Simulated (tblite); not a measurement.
**Run report: C3H9F2Si2, geometry relaxation (part 3 of 4)**

The same run, continued: C3H9F2Si2, multiplicity 2, SMILES C[C]([SiH2][SiH3])C(F)F; GFN2-xTB geometry optimisation, gas phase (tblite 0.8.0). It belongs to a series of runs on one base structure; here: H added to sp2 C.

Geometry of the input (Å):
```
C  -0.9453  -1.2130  -0.9195
C  -0.9752  -0.3864  0.3050
Si 0.6726  -0.1886  1.1452
Si 2.2848  0.4843  -0.2736
C  -1.8446  0.8159  0.2986
F  -1.7351  1.4526  1.5209
F  -1.3530  1.6920  -0.6918
H  -0.5650  -2.2128  -0.6284
H  -1.9662  -1.2742  -1.3481
H  -0.2479  -0.7992  -1.6608
H  0.6868  0.7588  2.2365
H  1.0769  -1.5414  1.5762
H  2.0817  1.8901  -0.5647
H  3.6115  0.2409  0.3571
H  2.1270  -0.2876  -1.4976
H  -2.9166  0.5776  0.1334
```

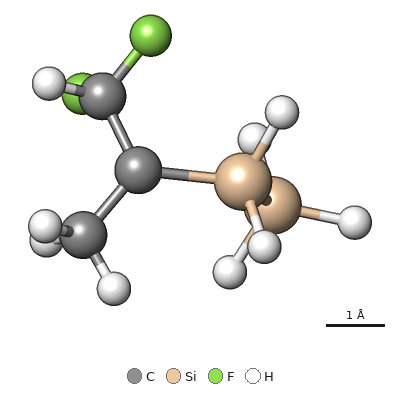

**Figure 1.** The geometry at step 84 of the log (ball-and-stick view, seen at a tilt).

## Trajectory as extended XYZ, continued
```
16
Properties=species:S:1:pos:R:3:forces:R:3 step=65 energy=-649.38266
C    -1.2129   -1.3507   -0.8293   -0.0020  -0.0320  -0.0090
C    -0.8554   -0.3186    0.1779   -0.0120  -0.0010  -0.0030
Si    0.7440   -0.2876    1.0974   -0.0300  -0.0170   0.0030
Si    2.4718    0.6460   -0.1738    0.0140  -0.0080   0.0120
C    -1.7178    0.8808    0.1537    0.0110   0.0190   0.0200
F    -1.6394    1.6005    1.3027    0.0040   0.0200   0.0210
F    -1.3428    1.7756   -0.8340    0.0030  -0.0300  -0.0140
H    -0.5358   -2.1970   -0.7751    0.0420  -0.0150   0.0030
H    -2.2319   -1.7128   -0.6704   -0.0210   0.0110   0.0290
H    -1.1853   -0.9425   -1.8436    0.0220   0.0170  -0.0290
H     0.5759    0.4309    2.3606   -0.0140   0.0020   0.0090
H     1.0617   -1.6920    1.3974   -0.0200  -0.0190  -0.0080
H     2.2928    2.0721   -0.4261   -0.0170   0.0380  -0.0090
H     3.7372    0.4714    0.5468    0.0040   0.0060  -0.0090
H     2.6142   -0.0263   -1.4675   -0.0060  -0.0060  -0.0150
H    -2.7840    0.6590   -0.0281    0.0220   0.0150  -0.0010
16
Properties=species:S:1:pos:R:3:forces:R:3 step=68 energy=-649.38325
C    -1.2187   -1.3548   -0.8290    0.0070   0.0120   0.0080
C    -0.8561   -0.3213    0.1763    0.0080  -0.0070   0.0030
Si    0.7425   -0.2913    1.0951    0.0040  -0.0170   0.0130
Si    2.4735    0.6488   -0.1711   -0.0200   0.0300  -0.0050
C    -1.7126    0.8823    0.1516    0.0040  -0.0070   0.0010
F    -1.6315    1.6052    1.2986    0.0120   0.0120  -0.0040
F    -1.3354    1.7694   -0.8415    0.0120  -0.0020  -0.0080
H    -0.5342   -2.1968   -0.7835    0.0060   0.0060  -0.0020
H    -2.2343   -1.7197   -0.6523    0.0020  -0.0050  -0.0040
H    -1.2057   -0.9420   -1.8429    0.0090  -0.0140   0.0060
H     0.5746    0.4263    2.3598   -0.0130  -0.0060  -0.0010
H     1.0621   -1.6963    1.3937   -0.0220  -0.0070  -0.0110
H     2.2897    2.0772   -0.4228   -0.0090  -0.0110   0.0040
H     3.7350    0.4757    0.5553    0.0130   0.0060  -0.0080
H     2.6221   -0.0176   -1.4681   -0.0060  -0.0050   0.0000
H    -2.7786    0.6637   -0.0306   -0.0080   0.0140   0.0090
16
Properties=species:S:1:pos:R:3:forces:R:3 step=71 energy=-649.38400
C    -1.2234   -1.3571   -0.8307    0.0180   0.0030   0.0340
C    -0.8533   -0.3266    0.1749    0.0070   0.0170   0.0210
Si    0.7415   -0.3003    1.1006    0.0240   0.0180  -0.0090
Si    2.4709    0.6534   -0.1632   -0.0100  -0.0120  -0.0060
C    -1.7019    0.8831    0.1475   -0.0050  -0.0010  -0.0140
F    -1.6114    1.6128    1.2900    0.0200   0.0060  -0.0320
F    -1.3238    1.7594   -0.8555    0.0240   0.0080   0.0140
H    -0.5377   -2.1983   -0.7992    0.0310   0.0030   0.0110
H    -2.2335   -1.7271   -0.6380   -0.0280  -0.0060  -0.0230
H    -1.2244   -0.9399   -1.8419   -0.0050  -0.0060  -0.0140
H     0.5683    0.4207    2.3628   -0.0110  -0.0160   0.0020
H     1.0626   -1.7037    1.3980   -0.0190  -0.0240  -0.0070
H     2.2722    2.0789   -0.4143   -0.0070   0.0090   0.0050
H     3.7430    0.4904    0.5507   -0.0250   0.0080  -0.0160
H     2.6141   -0.0116   -1.4626   -0.0040   0.0020   0.0140
H    -2.7706    0.6746   -0.0305   -0.0090  -0.0090   0.0210
16
Properties=species:S:1:pos:R:3:forces:R:3 step=73 energy=-649.38494
C    -1.2212   -1.3574   -0.8310    0.0050  -0.0270   0.0130
C    -0.8529   -0.3304    0.1778    0.0000   0.0290   0.0150
Si    0.7407   -0.3070    1.1075    0.0140   0.0200  -0.0190
Si    2.4645    0.6563   -0.1589    0.0150  -0.0460   0.0050
C    -1.6955    0.8837    0.1457    0.0050   0.0210  -0.0060
F    -1.5929    1.6197    1.2830    0.0130   0.0120  -0.0220
F    -1.3138    1.7518   -0.8638    0.0140  -0.0030   0.0130
H    -0.5347   -2.1981   -0.8043    0.0290  -0.0020   0.0290
H    -2.2318   -1.7293   -0.6414   -0.0130  -0.0020  -0.0200
H    -1.2215   -0.9396   -1.8418   -0.0090   0.0150  -0.0150
H     0.5605    0.4142    2.3684   -0.0040  -0.0180   0.0090
H     1.0546   -1.7124    1.4047   -0.0110  -0.0130  -0.0100
H     2.2555    2.0788   -0.4106   -0.0130   0.0320   0.0030
H     3.7503    0.5039    0.5358   -0.0600   0.0060  -0.0130
H     2.5991   -0.0113   -1.4578   -0.0040   0.0010   0.0050
H    -2.7682    0.6861   -0.0250    0.0190  -0.0260   0.0140
16
Properties=species:S:1:pos:R:3:forces:R:3 step=76 energy=-649.38605
C    -1.2160   -1.3592   -0.8293   -0.0040   0.0090  -0.0130
C    -0.8571   -0.3340    0.1853    0.0100   0.0040  -0.0130
Si    0.7398   -0.3113    1.1102   -0.0080  -0.0080   0.0070
Si    2.4552    0.6571   -0.1606   -0.0190   0.0100  -0.0130
C    -1.6915    0.8853    0.1467    0.0240   0.0100   0.0060
F    -1.5760    1.6289    1.2771    0.0010   0.0190   0.0080
F    -1.3004    1.7419   -0.8682   -0.0140   0.0040  -0.0170
H    -0.5234   -2.1960   -0.8004   -0.0240   0.0060   0.0320
H    -2.2295   -1.7306   -0.6508    0.0230  -0.0200  -0.0140
H    -1.2098   -0.9376   -1.8398   -0.0030   0.0070   0.0130
H     0.5551    0.4055    2.3730    0.0080  -0.0150   0.0120
H     1.0396   -1.7214    1.4073    0.0050   0.0150  -0.0170
H     2.2418    2.0814   -0.4126   -0.0130  -0.0110   0.0110
H     3.7426    0.5112    0.5262   -0.0130  -0.0020   0.0180
H     2.5893   -0.0088   -1.4592   -0.0080  -0.0090  -0.0140
H    -2.7673    0.6966   -0.0162    0.0360  -0.0190  -0.0070
16
Properties=species:S:1:pos:R:3:forces:R:3 step=78 energy=-649.38686
C    -1.2185   -1.3621   -0.8280    0.0030   0.0440   0.0010
C    -0.8569   -0.3383    0.1881    0.0100  -0.0090  -0.0150
Si    0.7398   -0.3178    1.1112   -0.0100  -0.0080   0.0210
Si    2.4468    0.6601   -0.1603   -0.0360   0.0440  -0.0260
C    -1.6800    0.8878    0.1441    0.0130  -0.0090  -0.0020
F    -1.5555    1.6411    1.2671    0.0050   0.0070   0.0020
F    -1.2847    1.7307   -0.8800   -0.0220   0.0210  -0.0240
H    -0.5206   -2.1947   -0.8056   -0.0290   0.0130   0.0130
H    -2.2276   -1.7408   -0.6437    0.0050  -0.0250   0.0000
H    -1.2257   -0.9327   -1.8352    0.0150  -0.0150   0.0110
H     0.5530    0.3957    2.3755    0.0120  -0.0130   0.0160
H     1.0355   -1.7282    1.4057    0.0170   0.0000  -0.0130
H     2.2255    2.0853   -0.4069   -0.0110  -0.0320   0.0120
H     3.7303    0.5197    0.5308    0.0240  -0.0060   0.0290
H     2.5877   -0.0001   -1.4609   -0.0100  -0.0110  -0.0140
H    -2.7569    0.7033   -0.0132    0.0140   0.0000  -0.0120
16
Properties=species:S:1:pos:R:3:forces:R:3 step=81 energy=-649.38784
C    -1.2219   -1.3625   -0.8273   -0.0030  -0.0050   0.0140
C    -0.8522   -0.3429    0.1891   -0.0020   0.0120   0.0010
Si    0.7393   -0.3294    1.1201    0.0010  -0.0010   0.0040
Si    2.4338    0.6658   -0.1559    0.0090  -0.0100   0.0040
C    -1.6602    0.8918    0.1378   -0.0130   0.0070  -0.0150
F    -1.5208    1.6580    1.2504    0.0110  -0.0030  -0.0130
F    -1.2676    1.7185   -0.9013   -0.0120   0.0150  -0.0080
H    -0.5221   -2.1927   -0.8137    0.0150   0.0010  -0.0090
H    -2.2244   -1.7552   -0.6368   -0.0180   0.0150   0.0260
H    -1.2445   -0.9282   -1.8311    0.0280  -0.0110  -0.0160
H     0.5465    0.3799    2.3854    0.0160  -0.0150   0.0230
H     1.0328   -1.7404    1.4071    0.0260  -0.0150  -0.0060
H     2.1940    2.0869   -0.3936   -0.0160   0.0090  -0.0030
H     3.7264    0.5396    0.5259   -0.0140  -0.0060   0.0120
H     2.5721    0.0061   -1.4576   -0.0100  -0.0010  -0.0070
H    -2.7387    0.7138   -0.0099   -0.0190   0.0090  -0.0070
16
Properties=species:S:1:pos:R:3:forces:R:3 step=84 energy=-649.38891
C    -1.2217   -1.3617   -0.8257    0.0150  -0.0500  -0.0100
C    -0.8515   -0.3430    0.1906    0.0080   0.0280   0.0030
Si    0.7371   -0.3379    1.1286    0.0060  -0.0110  -0.0060
Si    2.4230    0.6689   -0.1549    0.0060  -0.0390   0.0240
C    -1.6499    0.8970    0.1313   -0.0060   0.0220  -0.0030
F    -1.4932    1.6703    1.2368   -0.0090   0.0090  -0.0140
F    -1.2615    1.7149   -0.9178   -0.0080  -0.0160   0.0090
H    -0.5186   -2.1886   -0.8120    0.0170  -0.0310   0.0040
H    -2.2233   -1.7607   -0.6350    0.0190   0.0540   0.0030
H    -1.2374   -0.9301   -1.8311   -0.0150  -0.0020   0.0030
H     0.5470    0.3615    2.4010    0.0140  -0.0230   0.0020
H     1.0341   -1.7522    1.4050    0.0130   0.0170  -0.0120
H     2.1657    2.0878   -0.3852   -0.0080   0.0100  -0.0130
H     3.7212    0.5522    0.5212   -0.0380  -0.0040  -0.0080
H     2.5522    0.0053   -1.4572   -0.0030   0.0210   0.0160
H    -2.7309    0.7253   -0.0071   -0.0120   0.0170   0.0020
16
Properties=species:S:1:pos:R:3:forces:R:3 step=86 energy=-649.38975
C    -1.2191   -1.3628   -0.8234    0.0350   0.0030  -0.0060
C    -0.8510   -0.3428    0.1937    0.0130   0.0020  -0.0130
Si    0.7361   -0.3449    1.1334   -0.0010  -0.0060   0.0040
Si    2.4111    0.6693   -0.1565   -0.0300   0.0090   0.0150
C    -1.6423    0.9015    0.1268    0.0010   0.0000   0.0060
F    -1.4723    1.6820    1.2250   -0.0250   0.0150  -0.0050
F    -1.2542    1.7086   -0.9303   -0.0100  -0.0170  -0.0020
H    -0.5129   -2.1870   -0.8102   -0.0010  -0.0430   0.0160
H    -2.2207   -1.7600   -0.6313    0.0220   0.0360  -0.0170
H    -1.2308   -0.9295   -1.8284   -0.0370  -0.0120   0.0100
H     0.5507    0.3453    2.4121    0.0120  -0.0230  -0.0100
H     1.0357   -1.7602    1.4012    0.0090   0.0150  -0.0120
H     2.1427    2.0889   -0.3830    0.0050  -0.0270  -0.0090
H     3.7043    0.5564    0.5252    0.0030  -0.0030  -0.0060
H     2.5406    0.0102   -1.4610    0.0020   0.0200   0.0210
H    -2.7254    0.7341   -0.0046    0.0020   0.0290   0.0070
16
Properties=species:S:1:pos:R:3:forces:R:3 step=89 energy=-649.39086
C    -1.2132   -1.3640   -0.8218    0.0010   0.0280   0.0050
C    -0.8441   -0.3420    0.1935   -0.0050  -0.0200  -0.0100
Si    0.7357   -0.3567    1.1433   -0.0050   0.0090  -0.0030
Si    2.3932    0.6711   -0.1514   -0.0050   0.0250   0.0070
C    -1.6281    0.9070    0.1190    0.0000  -0.0110   0.0030
F    -1.4431    1.6996    1.2057   -0.0110   0.0140   0.0090
F    -1.2448    1.6974   -0.9513    0.0020   0.0000  -0.0180
H    -0.5096   -2.1915   -0.8114   -0.0210  -0.0020   0.0150
H    -2.2157   -1.7546   -0.6243    0.0050  -0.0050  -0.0070
H    -1.2355   -0.9299   -1.8258    0.0000  -0.0160  -0.0070
H     0.5522    0.3198    2.4282    0.0030  -0.0070   0.0070
H     1.0405   -1.7711    1.3991    0.0050  -0.0150  -0.0090
H     2.1079    2.0864   -0.3778    0.0080  -0.0070  -0.0030
H     3.6905    0.5684    0.5229    0.0140   0.0010  -0.0040
H     2.5207    0.0196   -1.4584    0.0060   0.0010   0.0060
H    -2.7142    0.7493   -0.0009    0.0040   0.0050   0.0100
16
Properties=species:S:1:pos:R:3:forces:R:3 step=91 energy=-649.39113
C    -1.2104   -1.3627   -0.8222   -0.0160  -0.0080  -0.0030
C    -0.8427   -0.3400    0.1919   -0.0070  -0.0050   0.0030
Si    0.7347   -0.3580    1.1462    0.0030   0.0000  -0.0050
Si    2.3909    0.6720   -0.1486    0.0110  -0.0040   0.0050
C    -1.6268    0.9090    0.1179   -0.0010   0.0010  -0.0010
F    -1.4403    1.7031    1.2035    0.0010   0.0100   0.0030
F    -1.2474    1.6983   -0.9551    0.0080  -0.0050  -0.0070
H    -0.5095   -2.1928   -0.8050   -0.0200   0.0080   0.0050
H    -2.2145   -1.7521   -0.6279    0.0100   0.0060  -0.0020
H    -1.2293   -0.9336   -1.8287    0.0090  -0.0110   0.0030
H     0.5518    0.3125    2.4342   -0.0010  -0.0030   0.0060
H     1.0404   -1.7738    1.3969    0.0000  -0.0050  -0.0110
H     2.1020    2.0848   -0.3766    0.0040   0.0190  -0.0050
H     3.6944    0.5725    0.5158   -0.0040   0.0010  -0.0040
H     2.5122    0.0170   -1.4550    0.0070   0.0050   0.0070
H    -2.7132    0.7529    0.0013   -0.0060  -0.0090   0.0060
16
Properties=species:S:1:pos:R:3:forces:R:3 step=94 energy=-649.39138
C    -1.2109   -1.3630   -0.8214   -0.0050  -0.0010  -0.0040
C    -0.8452   -0.3374    0.1909    0.0000   0.0050   0.0050
Si    0.7337   -0.3563    1.1430    0.0060  -0.0060   0.0030
Si    2.3937    0.6730   -0.1479   -0.0030   0.0090  -0.0080
C    -1.6307    0.9109    0.1185   -0.0020   0.0000  -0.0010
F    -1.4467    1.7048    1.2055    0.0070  -0.0070  -0.0170
F    -1.2514    1.7016   -0.9539   -0.0030  -0.0100   0.0080
H    -0.5099   -2.1926   -0.7949   -0.0200   0.0000  -0.0070
H    -2.2153   -1.7519   -0.6285    0.0050   0.0130  -0.0080
H    -1.2241   -0.9404   -1.8315    0.0040  -0.0130   0.0320
H     0.5543    0.3080    2.4353   -0.0030  -0.0050  -0.0040
H     1.0395   -1.7741    1.3861   -0.0010   0.0040  -0.0080
H     2.1095    2.0871   -0.3788    0.0050   0.0040   0.0000
H     3.6957    0.5705    0.5173    0.0070   0.0020   0.0060
H     2.5169    0.0168   -1.4534    0.0050   0.0050   0.0050
H    -2.7168    0.7519    0.0024   -0.0020   0.0000  -0.0020
16
Properties=species:S:1:pos:R:3:forces:R:3 step=97 energy=-649.39182
C    -1.2245   -1.3687   -0.8152    0.0040   0.0110   0.0170
C    -0.8457   -0.3382    0.1880    0.0000   0.0000  -0.0020
Si    0.7351   -0.3630    1.1368    0.0060   0.0090  -0.0140
Si    2.3955    0.6830   -0.1405    0.0020   0.0260   0.0010
C    -1.6242    0.9142    0.1101    0.0000  -0.0070  -0.0010
F    -1.4319    1.7163    1.1895    0.0070  -0.0170  -0.0060
F    -1.2415    1.6938   -0.9688   -0.0170  -0.0060  -0.0020
H    -0.5174   -2.1926   -0.8005   -0.0110  -0.0190  -0.0050
H    -2.2210   -1.7638   -0.5989   -0.0160   0.0000  -0.0040
H    -1.2632   -0.9513   -1.8259    0.0100   0.0070   0.0200
H     0.5583    0.2895    2.4358   -0.0060  -0.0100  -0.0050
H     1.0466   -1.7824    1.3604   -0.0050   0.0010   0.0010
H     2.1099    2.0976   -0.3716    0.0060  -0.0100   0.0120
H     3.6907    0.5786    0.5384    0.0040   0.0100   0.0030
H     2.5377    0.0366   -1.4479    0.0000  -0.0090  -0.0090
H    -2.7120    0.7593   -0.0010    0.0150   0.0140  -0.0060
16
Properties=species:S:1:pos:R:3:forces:R:3 step=99 energy=-649.39214
C    -1.2369   -1.3736   -0.8098   -0.0020  -0.0150   0.0190
C    -0.8449   -0.3418    0.1862    0.0030  -0.0010  -0.0020
Si    0.7368   -0.3714    1.1337    0.0070   0.0110  -0.0200
Si    2.3950    0.6939   -0.1319    0.0100  -0.0050   0.0060
C    -1.6129    0.9163    0.1007    0.0050   0.0020   0.0000
F    -1.4067    1.7270    1.1706    0.0070  -0.0070   0.0120
F    -1.2287    1.6818   -0.9876   -0.0150  -0.0010  -0.0120
H    -0.5253   -2.1934   -0.8116   -0.0020  -0.0260   0.0030
H    -2.2260   -1.7765   -0.5740   -0.0160   0.0010   0.0050
H    -1.3006   -0.9568   -1.8185    0.0150   0.0240  -0.0030
H     0.5582    0.2710    2.4380   -0.0070  -0.0130  -0.0070
H     1.0523   -1.7921    1.3451   -0.0090   0.0080   0.0020
H     2.0988    2.1057   -0.3592    0.0050   0.0090   0.0120
H     3.6893    0.5942    0.5513   -0.0100   0.0150  -0.0020
H     2.5465    0.0527   -1.4410    0.0010  -0.0070  -0.0080
H    -2.7026    0.7718   -0.0035    0.0090   0.0060  -0.0040
16
Properties=species:S:1:pos:R:3:forces:R:3 step=102 energy=-649.39279
C    -1.2600   -1.3851   -0.7973   -0.0060  -0.0170   0.0010
C    -0.8450   -0.3476    0.1830    0.0090  -0.0070  -0.0030
Si    0.7411   -0.3863    1.1236   -0.0040  -0.0040   0.0120
Si    2.3932    0.7161   -0.1150   -0.0020  -0.0300  -0.0190
C    -1.5903    0.9226    0.0822    0.0050   0.0030   0.0000
F    -1.3527    1.7491    1.1332    0.0130   0.0060   0.0060
F    -1.2077    1.6567   -1.0281   -0.0010   0.0120  -0.0030
H    -0.5426   -2.1996   -0.8213   -0.0020  -0.0240   0.0100
H    -2.2376   -1.7978   -0.5300   -0.0020   0.0170   0.0020
H    -1.3578   -0.9676   -1.8028    0.0060   0.0080  -0.0080
H     0.5569    0.2234    2.4439   -0.0040  -0.0070  -0.0170
H     1.0580   -1.8106    1.3087   -0.0060   0.0130  -0.0020
H     2.0759    2.1242   -0.3323    0.0050   0.0190   0.0070
H     3.6852    0.6302    0.5725    0.0000   0.0140   0.0100
H     2.5590    0.0810   -1.4262    0.0040   0.0080  -0.0010
H    -2.6834    0.8002   -0.0054   -0.0130  -0.0110   0.0050
```

The GFN2-xTB geometry optimisation behind this (16 atoms in its input) took 0.76 s of wall time on one thread of Arm Neoverse V2, with a peak memory of 0.18 GiB. The host was shared with other jobs.
